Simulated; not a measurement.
# CH7NSi: reaction (1,2-elimination), part 3 of 4

Wanted: the energy profile along the reaction (1,2-elimination), from relaxed end points and a band of images. Meant to form: H4–H2; to break: Si1–H2, H4–N3. The start is a guess near the saddle point, from which both ends are pulled out.

RKS CAM-B3LYP-D4/6-31G*. The steps go on from the part before.

## (6) End point B

It starts where the restrained run ended.

input.yaml reads:

```yaml
crystal:
  periodic: [false, false, false]
  atoms:
    - { symbol: Si, position_ang: [-0.288995, 0.736884, 0.224408] }
    - { symbol: H, position_ang: [1.995718, 0.017144, -1.085715] }
    - { symbol: "N", position_ang: [-0.647382, 1.374536, -1.186639] }
    - { symbol: H, position_ang: [1.468684, 0.398343, -1.333235] }
    - { symbol: H, position_ang: [0.334693, 1.651144, 1.201958] }
    - { symbol: C, position_ang: [-0.420964, -0.997279, 0.910203] }
    - { symbol: H, position_ang: [-1.104686, 0.873582, -1.93855] }
    - { symbol: H, position_ang: [0.514646, -1.270038, 1.411166] }
    - { symbol: H, position_ang: [-1.218127, -1.045919, 1.660526] }
    - { symbol: H, position_ang: [-0.633589, -1.738499, 0.135878] }
basis:
  gaussian: { orbitals: "6-31G*" }
hamiltonian:
  xc: cam_b3lyp
  dispersion: d4
relax:
  f_tol: 0.03
  max_steps: 50
```

Run with:

```
dft run input.yaml --threads 2 --pin off --max-ram 3072MiB --backend cpu --events-out ev --progress --plain --runs-dir out
```

Standard output, shortened:

```text
Warning: RAYON_NUM_THREADS=2 ignored (pool sized by the plan → 2); use --threads N
[...]
Functional definition: CAM-B3LYP
[...]
740 factors; integrals over basis functions are off by at most 3.7e-4 eV
273 factors; integrals over basis functions are off by at most 8.1e-7 eV
[...]
mean field -10514.90421769 eV, -386.4156027420 hartree, gradient 8.9e-5 eV, S^2 0.000000; 0 other end points of the search recorded, 0 dependent functions left out
[...]
relax step  29: F+E_penalty+E_count = -10515.34415537 eV  Δ(F+E_penalty+E_count) = -3.110e-3 eV  max|allowed force component| = 1.468e-1 eV/Å  Δτ_max = 0.1313 Å  (27 SCF iters, accepted)
relax step  30: F+E_penalty+E_count = -10515.34694138 eV  Δ(F+E_penalty+E_count) = -2.786e-3 eV  max|allowed force component| = 2.374e-1 eV/Å  Δτ_max = 0.1558 Å  (27 SCF iters, accepted)
relax step  31: F+E_penalty+E_count = -10515.34847810 eV  Δ(F+E_penalty+E_count) = -1.537e-3 eV  max|allowed force component| = 2.154e-1 eV/Å  Δτ_max = 0.0734 Å  (27 SCF iters, accepted)
```

## (7) The log goes on: end point B relaxed

The log, continued:

```text
relax step  32: F+E_penalty+E_count = -10515.35028250 eV  Δ(F+E_penalty+E_count) = -1.804e-3 eV  max|allowed force component| = 1.780e-1 eV/Å  Δτ_max = 0.1298 Å  (27 SCF iters, accepted)
relax step  33: F+E_penalty+E_count = -10515.35139138 eV  Δ(F+E_penalty+E_count) = -1.109e-3 eV  max|allowed force component| = 1.768e-1 eV/Å  Δτ_max = 0.0995 Å  (26 SCF iters, accepted)
relax step  34: F+E_penalty+E_count = -10515.35204139 eV  Δ(F+E_penalty+E_count) = -6.500e-4 eV  max|allowed force component| = 2.006e-1 eV/Å  Δτ_max = 0.0449 Å  (28 SCF iters, accepted)
relax step  35: F+E_penalty+E_count = -10515.35314860 eV  Δ(F+E_penalty+E_count) = -1.107e-3 eV  max|allowed force component| = 1.201e-1 eV/Å  Δτ_max = 0.0898 Å  (26 SCF iters, accepted)
relax step  36: F+E_penalty+E_count = -10515.35248447 eV  Δ(F+E_penalty+E_count) = +6.641e-4 eV  max|allowed force component| = 1.585e-1 eV/Å  Δτ_max = 0.1578 Å  (28 SCF iters, rejected (line search))
relax step  37: F+E_penalty+E_count = -10515.35424574 eV  Δ(F+E_penalty+E_count) = -1.097e-3 eV  max|allowed force component| = 2.485e-2 eV/Å  Δτ_max = 0.0773 Å  (28 SCF iters, accepted)
relax step  38: F+E_penalty+E_count = -10515.35461259 eV  Δ(F+E_penalty+E_count) = -3.668e-4 eV  max|allowed force component| = 5.782e-2 eV/Å  Δτ_max = 0.0978 Å  (27 SCF iters, accepted)
[...]
273 factors; integrals over basis functions are off by at most 1.1e-6 eV
mean field -10515.22964462 eV, -386.4275619610 hartree, gradient 1.1e-5 eV, S^2 0.000000; 0 other end points of the search recorded, 0 dependent functions left out
the calculation of the forces begins
reference -10515.22976209 eV, -386.4275662782 hartree; 17, 17 occupied and 46, 46 virtual orbitals, 739 factors
relax step  39: F+E_penalty+E_count = -10515.35475887 eV  Δ(F+E_penalty+E_count) = -1.463e-4 eV  max|allowed force component| = 9.959e-2 eV/Å  Δτ_max = 0.0295 Å  (25 SCF iters, accepted)
these checks for a lower state are left out or cut short: starts, cluster_reference, orbital_swaps, neighbouring_geometries, increment
739 factors; integrals over basis functions are off by at most 3.4e-4 eV
273 factors; integrals over basis functions are off by at most 1.1e-6 eV
mean field -10515.22976950 eV, -386.4275665504 hartree, gradient 1.5e-5 eV, S^2 0.000000; 0 other end points of the search recorded, 0 dependent functions left out
the calculation of the forces begins
reference -10515.22988697 eV, -386.4275708674 hartree; 17, 17 occupied and 46, 46 virtual orbitals, 739 factors
relax step  40: F+E_penalty+E_count = -10515.35498357 eV  Δ(F+E_penalty+E_count) = -2.247e-4 eV  max|allowed force component| = 3.791e-2 eV/Å  Δτ_max = 0.0170 Å  (26 SCF iters, accepted)
these checks for a lower state are left out or cut short: starts, cluster_reference, orbital_swaps, neighbouring_geometries, increment
739 factors; integrals over basis functions are off by at most 3.4e-4 eV
273 factors; integrals over basis functions are off by at most 1.1e-6 eV
mean field evaluation 224: about -10515.2299 eV, gradient 1.7e-5 eV
mean field -10515.22994652 eV, -386.4275730558 hartree, gradient 6.6e-5 eV, S^2 0.000000; 0 other end points of the search recorded, 0 dependent functions left out
the calculation of the forces begins
reference -10515.23006410 eV, -386.4275773766 hartree; 17, 17 occupied and 46, 46 virtual orbitals, 739 factors
relax step  41: F+E_penalty+E_count = -10515.35516226 eV  Δ(F+E_penalty+E_count) = -1.787e-4 eV  max|allowed force component| = 1.849e-2 eV/Å  Δτ_max = 0.0395 Å  (28 SCF iters, accepted)
these checks for a lower state are left out or cut short: starts, cluster_reference, orbital_swaps, neighbouring_geometries, increment
739 factors; integrals over basis functions are off by at most 3.4e-4 eV
273 factors; integrals over basis functions are off by at most 1.1e-6 eV
mean field -10515.23011545 eV, -386.4275792637 hartree, gradient 6.7e-5 eV, S^2 0.000000; 0 other end points of the search recorded, 0 dependent functions left out
the calculation of the forces begins
reference -10515.23023315 eV, -386.4275835892 hartree; 17, 17 occupied and 46, 46 virtual orbitals, 739 factors
relax step  42: F+E_penalty+E_count = -10515.35526539 eV  Δ(F+E_penalty+E_count) = -1.031e-4 eV  max|allowed force component| = 3.465e-2 eV/Å  Δτ_max = 0.0507 Å  (28 SCF iters, accepted)
these checks for a lower state are left out or cut short: starts, cluster_reference, orbital_swaps, neighbouring_geometries, increment
739 factors; integrals over basis functions are off by at most 3.4e-4 eV
273 factors; integrals over basis functions are off by at most 1.1e-6 eV
mean field -10515.23014604 eV, -386.4275803881 hartree, gradient 6.6e-5 eV, S^2 0.000000; 0 other end points of the search recorded, 0 dependent functions left out
the calculation of the forces begins
reference -10515.23026375 eV, -386.4275847139 hartree; 17, 17 occupied and 46, 46 virtual orbitals, 739 factors
relax step  43: F+E_penalty+E_count = -10515.35528915 eV  Δ(F+E_penalty+E_count) = -2.376e-5 eV  max|allowed force component| = 3.118e-2 eV/Å  Δτ_max = 0.0409 Å  (27 SCF iters, accepted)
these checks for a lower state are left out or cut short: starts, cluster_reference, orbital_swaps, neighbouring_geometries, increment
739 factors; integrals over basis functions are off by at most 3.4e-4 eV
273 factors; integrals over basis functions are off by at most 1.1e-6 eV
mean field -10515.23016026 eV, -386.4275809104 hartree, gradient 6.6e-5 eV, S^2 0.000000; 0 other end points of the search recorded, 0 dependent functions left out
the calculation of the forces begins
reference -10515.23027794 eV, -386.4275852351 hartree; 17, 17 occupied and 46, 46 virtual orbitals, 739 factors
relax step  44: F+E_penalty+E_count = -10515.35534378 eV  Δ(F+E_penalty+E_count) = -5.463e-5 eV  max|allowed force component| = 1.328e-2 eV/Å  Δτ_max = 0.0036 Å  (21 SCF iters, accepted)
739 factors; integrals over basis functions are off by at most 3.4e-4 eV
273 factors; integrals over basis functions are off by at most 1.1e-6 eV
mean field evaluation 256: about -10515.2302 eV, gradient 5.7e-5 eV
mean field -10515.23016026 eV, -386.4275809104 hartree, gradient 6.6e-5 eV, S^2 0.000000; 1 other end points of the search recorded, 0 dependent functions left out
the calculation of the forces begins
reference -10515.23027794 eV, -386.4275852351 hartree; 17, 17 occupied and 46, 46 virtual orbitals, 739 factors
Total energy: -10515.35546146 eV, -386.4321856447 hartree
Atom 0 at    -0.036120     0.206528     0.537104 Å, force     0.004209    -0.005384    -0.013285 eV/Å
Atom 1 at     2.429866     1.758799    -3.081468 Å, force    -0.010021    -0.006875     0.011758 eV/Å
Atom 2 at     0.474681     0.236159    -0.973856 Å, force    -0.003739     0.002911     0.012258 eV/Å
Atom 3 at     2.000463     1.461945    -2.544029 Å, force     0.010209     0.007233    -0.012080 eV/Å
Atom 4 at     0.488699     1.264781     1.424068 Å, force    -0.000726     0.000027     0.000778 eV/Å
Atom 5 at    -1.204834    -0.947402     1.430588 Å, force     0.000421     0.002434     0.005956 eV/Å
Atom 6 at     0.182875    -0.438757    -1.672510 Å, force    -0.002257    -0.001369     0.004363 eV/Å
Atom 7 at    -0.689782    -1.438526     2.263600 Å, force    -0.004590     0.005287    -0.006499 eV/Å
Atom 8 at    -2.045730    -0.385758     1.852041 Å, force     0.006650    -0.004319    -0.003484 eV/Å
Atom 9 at    -1.600121    -1.717871     0.764463 Å, force    -0.000157     0.000055     0.000236 eV/Å
Dipole moment:    -0.471658    -0.397099     0.511148 e Å
```

It took 52 s on 2 threads of Arm Neoverse V2, shared host; peak memory 0.14 GiB.

Step by step, one in 2:

```
step  energy from step 1 (eV)  largest force component (eV/Å)
   1                   0.0000                          1.9658
   3                  -0.2343                          0.2731
  5x                  -0.1915                          1.0061
   7                  -0.2651                          0.0554
   9                  -0.2666                          0.0646
  11                  -0.2678                          0.3177
  13                  -0.2721                          0.0913
 15x                  -0.2732                          0.2612
  17                  -0.2769                          0.1026
  19                  -0.2789                          0.1316
  21                  -0.2810                          0.1462
  23                  -0.2844                          0.0768
  25                  -0.2874                          0.1297
  27                  -0.2934                          0.1446
  29                  -0.2979                          0.1468
  31                  -0.3022                          0.2154
  33                  -0.3051                          0.1768
  35                  -0.3069                          0.1201
  37                  -0.3080                          0.0249
  39                  -0.3085                          0.0996
  41                  -0.3089                          0.0185
  43                  -0.3090                          0.0312
  44                  -0.3091                          0.0133
```

Step 1 is the start. 3 steps were tried and not accepted (marked x).

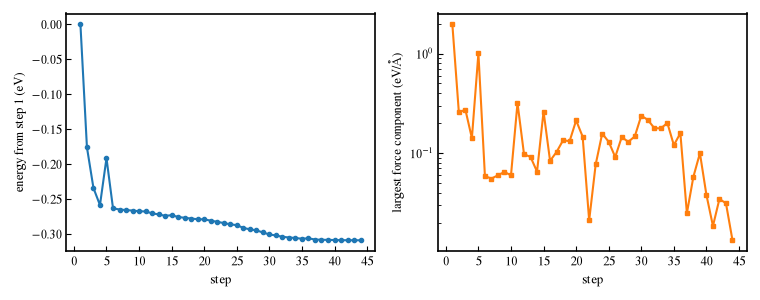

Energy and largest force along the relaxation.

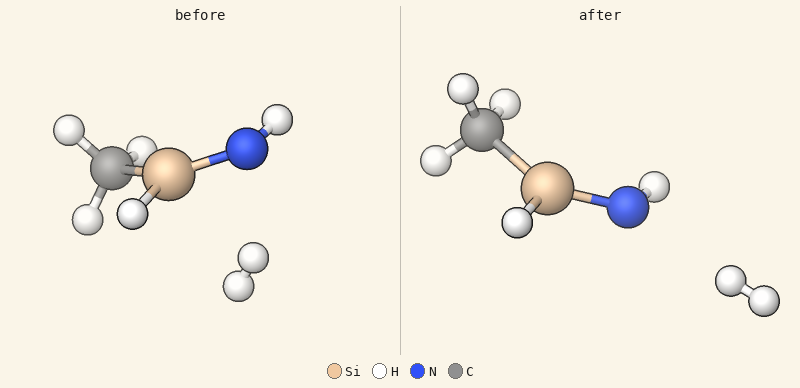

The structure before (left) and after (right), drawn at the same scale.

After: Bond lengths: Si1–N3 1.595 Å, Si1–H5 1.477 Å, Si1–C6 1.870 Å, N3–H7 1.014 Å, C6–H8 1.096 Å, C6–H9 1.096 Å, C6–H10 1.093 Å. Angles: Si1–N3–H7 123.2°, N3–Si1–H5 116.2°, N3–Si1–C6 131.6°, H5–Si1–C6 112.2°, Si1–C6–H8 110.3°, Si1–C6–H9 110.3°, Si1–C6–H10 111.7°, H8–C6–H9 107.3°, H8–C6–H10 108.5°, H9–C6–H10 108.6°.

(Continued in part 4 of 4.)
